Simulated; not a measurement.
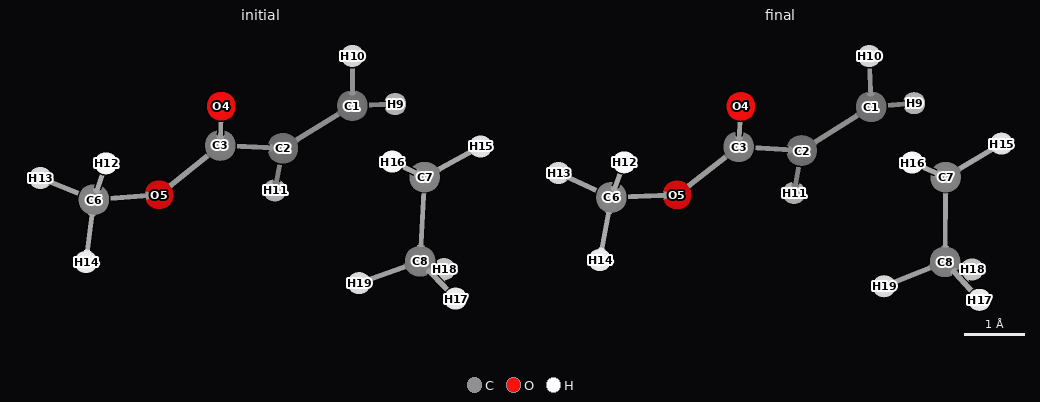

The structure of C$_{6}$H$_{11}$O$_{2}$ (multiplicity 2) before (left) and after (right) a constrained relaxation, at one scale.

A ball-and-stick model, seen at a tilt.

The reaction that was planned forms C1–C7 (atoms numbered from 1 in input order).

The calculation used UKS PBE0-D4/def2-SVP. (held fixed: the distance between atoms 1 (C) and 7 (C), counting from 1; force threshold 0.08 eV/Å; at most 120 steps)

Question: Summarise the run.

Answer: H18 moves most after the best rigid fit: 0.14 Å. Largest moves by element: H 0.14 Å, C 0.08 Å, O 0.04 Å. Some distances before and after: C7–H15 1.078 → 1.096 Å, C1–H10 1.078 → 1.094 Å, C2–C3 1.446 → 1.460 Å, C1–C2 1.376 → 1.388 Å. The optimiser took 5 steps. The run took about 40 s of wall time on a shared GPU.

Hardware used: one NVIDIA H100 GPU, with 4 threads (processor not recorded). The GPU was shared with other jobs. The program was a development build.
